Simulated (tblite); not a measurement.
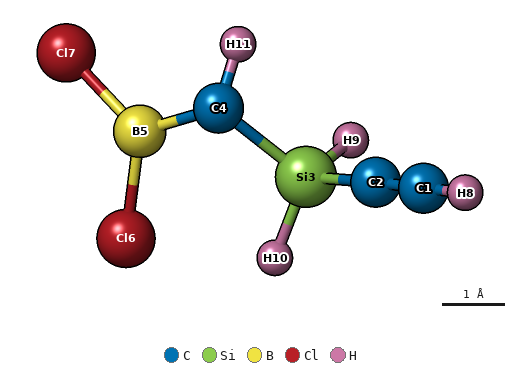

*The structure as given in the input (ball-and-stick view, seen at a tilt; atoms are numbered from 1 in the order of the input).*

# C3H4BCl2Si: geometry relaxation

- system: C3H4BCl2Si, multiplicity 2, SMILES C#C[SiH2][CH]B(Cl)Cl
- method: GFN2-xTB geometry optimisation, gas phase (tblite 0.8.0)

It belongs to a series of runs on one base structure; here: H removed from sp3 C.

Log:
```
step      E/eV     max force
  0    -555.31617    4.952
  1    -555.16931   12.293
  2    -555.72165    1.704
  3    -555.85466    1.252
  4    -555.98984    0.807
  5    -556.01812    0.694
  6    -556.09731    0.916
  7    -556.11669    0.589
  8    -556.13775    0.456
  9    -556.15383    0.508
 10    -556.17125    0.644
 11    -556.18181    0.398
 12    -556.18841    0.227
 13    -556.19353    0.290
 14    -556.19829    0.327
 15    -556.20186    0.179
 16    -556.20423    0.126
 17    -556.20651    0.185
 18    -556.20944    0.252
 19    -556.21225    0.219
 20    -556.21412    0.144
 21    -556.21536    0.122
 22    -556.21657    0.156
 23    -556.21824    0.157
 24    -556.22008    0.127
 25    -556.22157    0.117
 26    -556.22260    0.104
 27    -556.22364    0.111
 28    -556.22524    0.121
 29    -556.22805    0.212
 30    -556.23238    0.253
 31    -556.23646    0.235
 32    -556.23897    0.136
 33    -556.24066    0.123
 34    -556.24199    0.190
 35    -556.24429    0.231
 36    -556.24699    0.198
 37    -556.24945    0.198
 38    -556.25107    0.150
 39    -556.25213    0.095
 40    -556.25309    0.121
 41    -556.25412    0.184
 42    -556.25491    0.067
 43    -556.25540    0.070
 44    -556.25573    0.048
 45    -556.25617    0.074
 46    -556.25699    0.093
 47    -556.25799    0.115
 48    -556.25895    0.124
 49    -556.25961    0.091
 50    -556.26004    0.063
 51    -556.26040    0.052
 52    -556.26071    0.051
 53    -556.26094    0.043
 54    -556.26114    0.041
 55    -556.26135    0.037
 56    -556.26159    0.039
 57    -556.26181    0.041
 58    -556.26202    0.049
 59    -556.26218    0.040
 60    -556.26230    0.028
 61    -556.26238    0.025
 62    -556.26247    0.030
 63    -556.26258    0.039
 64    -556.26269    0.031
 65    -556.26275    0.018
 66    -556.26279    0.018
 67    -556.26283    0.022
 68    -556.26290    0.036
 69    -556.26304    0.049
 70    -556.26322    0.047
 71    -556.26333    0.026
 72    -556.26338    0.015
 73    -556.26340    0.017
 74    -556.26343    0.018
 75    -556.26348    0.022
 76    -556.26356    0.026
 77    -556.26363    0.017
 78    -556.26366    0.009
 79    -556.26367    0.010
```

Trajectory as extended XYZ (Å, eV, eV/Å), 10 of the 80 frames kept, from step=0 to step=79:
```
11
Properties=species:S:1:pos:R:3:forces:R:3 step=0 energy=-555.31617
C     2.8783    0.3854    1.2949   -2.4850  -0.5690  -2.0210
C     1.9239    0.1612    0.5344    3.7980   0.9040   3.0470
Si    0.5502   -0.2190   -0.5669   -0.3260  -0.6030  -0.5980
C    -1.0021    0.5230    0.1866   -1.4200  -0.5270  -2.3610
B    -2.2626   -0.2766   -0.3047   -0.0140   0.2380   0.3940
Cl   -2.0736   -2.0632   -0.6593   -0.8650   1.4080   0.3430
Cl   -3.8751    0.5525   -0.6806    1.4550  -0.8590   0.3330
H     3.6998    0.5907    1.9357   -0.3110  -0.0740  -0.2220
H     0.8265    0.4217   -1.8741   -0.1020   0.0620   0.0910
H     0.3727   -1.6621   -0.7814    0.4780   0.2130   0.0920
H    -1.0325    1.5889   -0.0706   -0.2080  -0.1940   0.9010
11
Properties=species:S:1:pos:R:3:forces:R:3 step=9 energy=-556.15383
C     2.8981    0.3974    1.3084   -0.4110  -0.0850  -0.2870
C     1.9535    0.1740    0.5920    0.3340   0.1080   0.2240
Si    0.6219   -0.2422   -0.6215   -0.2500   0.1930  -0.0390
C    -1.0375    0.5215   -0.1511    0.0270  -0.3600   0.1380
B    -2.2980   -0.2678   -0.3486   -0.2170   0.0050  -0.2680
Cl   -2.2865   -2.0084   -0.5769   -0.0300   0.2040   0.1120
Cl   -3.8426    0.5158   -0.6116    0.0840   0.0000   0.1500
H     3.7078    0.5954    1.9473    0.0480   0.0270   0.0690
H     0.8602    0.4473   -1.9013    0.2100  -0.0540  -0.0710
H     0.5212   -1.6965   -0.7530    0.1140   0.0810   0.0160
H    -1.0926    1.5662    0.1302    0.0920  -0.1170  -0.0430
11
Properties=species:S:1:pos:R:3:forces:R:3 step=18 energy=-556.20944
C     2.8792    0.4117    1.3116   -0.2060  -0.0110  -0.1450
C     1.9429    0.2149    0.5808    0.1590   0.0830   0.1530
Si    0.6392   -0.2191   -0.6539   -0.1620  -0.0010  -0.0700
C    -1.0521    0.4607   -0.1959    0.0730  -0.0660   0.0660
B    -2.3513   -0.2634   -0.3975    0.0040  -0.0700   0.0010
Cl   -2.3823   -2.0024   -0.5397   -0.0450   0.0420  -0.0360
Cl   -3.8782    0.5706   -0.5364    0.0730   0.0030   0.0570
H     3.6860    0.5977    1.9570    0.0560   0.0300   0.0860
H     0.9769    0.4287   -1.9311    0.0480   0.0140  -0.0400
H     0.6200   -1.6738   -0.7509   -0.0120  -0.0930  -0.0360
H    -1.0749    1.4772    0.1700    0.0140   0.0680  -0.0360
11
Properties=species:S:1:pos:R:3:forces:R:3 step=26 energy=-556.22260
C     2.8463    0.4421    1.3142   -0.0550  -0.0160  -0.0160
C     1.9189    0.2505    0.5727    0.0730  -0.0510   0.0530
Si    0.6486   -0.2372   -0.6808   -0.0320   0.0070  -0.0100
C    -1.0325    0.4315   -0.1858    0.0040  -0.0320  -0.0480
B    -2.3408   -0.2807   -0.3711   -0.0630   0.0310  -0.0010
Cl   -2.4520   -2.0031   -0.5719    0.0640  -0.0290  -0.0190
Cl   -3.8441    0.6053   -0.4603    0.0130   0.0420   0.0540
H     3.6454    0.6151    1.9757    0.0000   0.0640   0.0410
H     1.0369    0.4142   -1.9433   -0.0400  -0.0030  -0.0320
H     0.6385   -1.6958   -0.7846   -0.0100  -0.0040  -0.0100
H    -1.0596    1.4607    0.1491    0.0470  -0.0090  -0.0120
11
Properties=species:S:1:pos:R:3:forces:R:3 step=35 energy=-556.24429
C     2.7710    0.4926    1.3556   -0.0580  -0.0230  -0.0550
C     1.9099    0.1977    0.5686    0.0540   0.0020  -0.0150
Si    0.6849   -0.2947   -0.7341   -0.0370  -0.0180  -0.0140
C    -0.9883    0.3870   -0.2380    0.0570  -0.0490   0.0180
B    -2.3235   -0.2860   -0.3468   -0.0850   0.2150  -0.0010
Cl   -2.5142   -1.9764   -0.6569    0.0150  -0.0680  -0.0200
Cl   -3.7793    0.6881   -0.2186    0.0140  -0.1040   0.0210
H     3.5208    0.7489    2.0490   -0.0370   0.0080   0.0150
H     1.0518    0.3809   -1.9932    0.0220  -0.0360   0.0300
H     0.6541   -1.7515   -0.8651    0.0290   0.0170   0.0070
H    -0.9819    1.4162    0.0935    0.0250   0.0550   0.0140
11
Properties=species:S:1:pos:R:3:forces:R:3 step=44 energy=-556.25573
C     2.7032    0.5227    1.3666   -0.0070   0.0040   0.0120
C     1.9141    0.1614    0.5347   -0.0460   0.0050   0.0010
Si    0.6964   -0.3484   -0.7662   -0.0110   0.0040  -0.0470
C    -0.9550    0.3811   -0.2599    0.0280  -0.0190  -0.0060
B    -2.3132   -0.2527   -0.3291    0.0060   0.0290   0.0010
Cl   -2.5379   -1.9304   -0.7285    0.0450  -0.0070  -0.0120
Cl   -3.7547    0.6884   -0.0356   -0.0030  -0.0010   0.0190
H     3.3924    0.8359    2.0977    0.0160  -0.0120   0.0050
H     1.0793    0.3339   -2.0149    0.0100  -0.0200  -0.0250
H     0.6795   -1.8024   -0.9153   -0.0170   0.0130   0.0360
H    -0.8987    1.4130    0.0644   -0.0200   0.0040   0.0150
11
Properties=species:S:1:pos:R:3:forces:R:3 step=53 energy=-556.26094
C     2.6530    0.5342    1.3703    0.0300  -0.0010   0.0310
C     1.8818    0.1621    0.5271    0.0050   0.0040  -0.0400
Si    0.6979   -0.3604   -0.7976   -0.0330   0.0080  -0.0080
C    -0.9346    0.3998   -0.2763   -0.0030   0.0130  -0.0070
B    -2.2912   -0.2366   -0.3196    0.0090   0.0090  -0.0020
Cl   -2.4950   -1.9014   -0.7803   -0.0160  -0.0210  -0.0130
Cl   -3.7307    0.6694    0.0692   -0.0030  -0.0110   0.0080
H     3.3306    0.8486    2.1106    0.0200   0.0060   0.0310
H     1.1001    0.2813   -2.0610    0.0000  -0.0200  -0.0020
H     0.6604   -1.8184   -0.8977   -0.0080   0.0170   0.0090
H    -0.8667    1.4242    0.0694   -0.0010  -0.0040  -0.0060
11
Properties=species:S:1:pos:R:3:forces:R:3 step=61 energy=-556.26238
C     2.6596    0.5254    1.3749    0.0000   0.0170  -0.0170
C     1.8921    0.1796    0.5163    0.0120  -0.0060   0.0120
Si    0.6962   -0.3491   -0.7964   -0.0170   0.0000   0.0020
C    -0.9371    0.4124   -0.2791   -0.0040   0.0050  -0.0040
B    -2.2885   -0.2367   -0.3242   -0.0020   0.0160   0.0040
Cl   -2.4820   -1.9014   -0.7942   -0.0030   0.0030  -0.0100
Cl   -3.7368    0.6505    0.0773    0.0090  -0.0070   0.0050
H     3.3357    0.8353    2.1194    0.0070  -0.0120   0.0110
H     1.0989    0.2581   -2.0752   -0.0020   0.0080  -0.0040
H     0.6414   -1.8071   -0.8757    0.0100  -0.0070   0.0140
H    -0.8740    1.4358    0.0709   -0.0110  -0.0170  -0.0140
11
Properties=species:S:1:pos:R:3:forces:R:3 step=70 energy=-556.26322
C     2.6547    0.5324    1.3756    0.0020  -0.0030  -0.0060
C     1.8944    0.1879    0.5099    0.0080   0.0020   0.0220
Si    0.6993   -0.3510   -0.7999   -0.0200   0.0010   0.0420
C    -0.9365    0.4124   -0.2918    0.0050   0.0070  -0.0110
B    -2.2884   -0.2361   -0.3267    0.0100   0.0160   0.0080
Cl   -2.4938   -1.8879   -0.8319   -0.0010  -0.0130  -0.0120
Cl   -3.7242    0.6420    0.1312   -0.0140   0.0010   0.0040
H     3.3252    0.8317    2.1301    0.0000   0.0010  -0.0100
H     1.1009    0.2431   -2.0835    0.0040   0.0090  -0.0250
H     0.6502   -1.8105   -0.8495    0.0020  -0.0080  -0.0050
H    -0.8765    1.4385    0.0506    0.0030  -0.0130  -0.0060
11
Properties=species:S:1:pos:R:3:forces:R:3 step=79 energy=-556.26367
C     2.6665    0.5300    1.3753   -0.0060   0.0010  -0.0020
C     1.8919    0.1928    0.5195    0.0090  -0.0030   0.0020
Si    0.6962   -0.3498   -0.7884   -0.0040  -0.0010   0.0040
C    -0.9420    0.4171   -0.2962    0.0000   0.0010  -0.0010
B    -2.2924   -0.2340   -0.3316    0.0000   0.0010  -0.0020
Cl   -2.4919   -1.8824   -0.8547    0.0020  -0.0010  -0.0040
Cl   -3.7324    0.6299    0.1408    0.0010   0.0020   0.0020
H     3.3444    0.8253    2.1244    0.0040   0.0040  -0.0050
H     1.0922    0.2379   -2.0789    0.0080   0.0000   0.0030
H     0.6549   -1.8101   -0.8325   -0.0050  -0.0020  -0.0010
H    -0.8818    1.4460    0.0361   -0.0080  -0.0010   0.0040
```

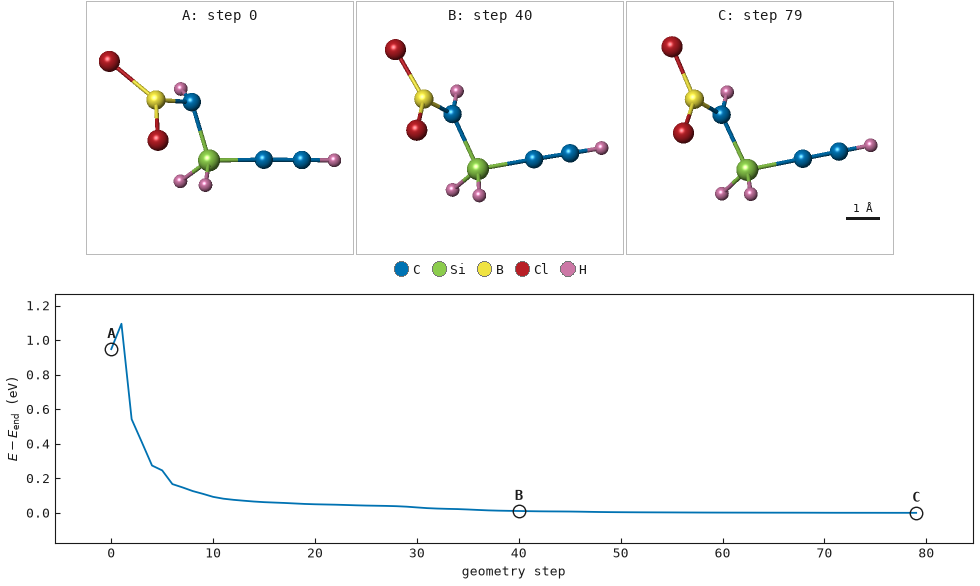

*Frames of the relaxation (ball-and-stick view, seen at a tilt) above the curves, on which the letters mark them (steps are counted from 0).*

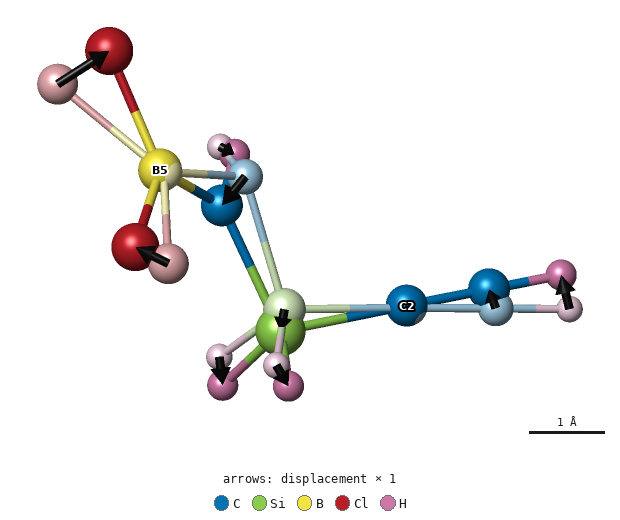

*Start (faint) and end (solid) with the displacements as black arrows, at true length (ball-and-stick view, seen at a tilt). The two geometries are laid on each other by the best rigid fit.*

Cl7 moves most after the best rigid fit: 0.83 Å. Largest moves by element: Cl 0.83 Å, C 0.50 Å, H 0.47 Å, Si 0.30 Å, B 0.06 Å. Distances before and after: B5–Cl7 1.852 → 1.744 Å, B5–Cl6 1.831 → 1.741 Å, C4–B5 1.571 → 1.500 Å, C2–Si3 1.801 → 1.853 Å. Among the angles that change: Si3–C4–B5 109.7° → 127.1°, Si3–C4–H11 108.2° → 114.9°, B5–C4–H11 113.5° → 118.0°. After 79 geometry steps the energy has fallen by 0.947 eV. The largest force component goes from 3.8 to 0.009 eV/Å. (Atoms are counted from 1 in the order of the input.)

This output came from the following input.

Input file:
```
{"job": {"kind": "relax", "xc": "GFN2-xTB", "basis": "xTB"}, "charge": 0, "multiplicity": 2}
C      2.878300     0.385400     1.294900
C      1.923900     0.161200     0.534400
Si     0.550200    -0.219000    -0.566900
C     -1.002100     0.523000     0.186600
B     -2.262600    -0.276600    -0.304700
Cl    -2.073600    -2.063200    -0.659300
Cl    -3.875100     0.552500    -0.680600
H      3.699800     0.590700     1.935700
H      0.826500     0.421700    -1.874100
H      0.372700    -1.662100    -0.781400
H     -1.032500     1.588900    -0.070600
```

The first line tells a small driver script what to run in tblite; the rest is the geometry in Å.

Launched with:
```bash
OMP_NUM_THREADS=1 python <driver script> task.json out
```

Key numbers:

```tsv
quantity	value
outcome	converged
total energy	−556.2637 eV
hardware	1 CPU thread, shared host
peak memory	0.18 GiB
```

Timing: the GFN2-xTB geometry optimisation behind this (11 atoms in its input) took 0.48 s of wall time on one thread of Arm Neoverse V2. The machine was shared with other jobs, which can slow a run.
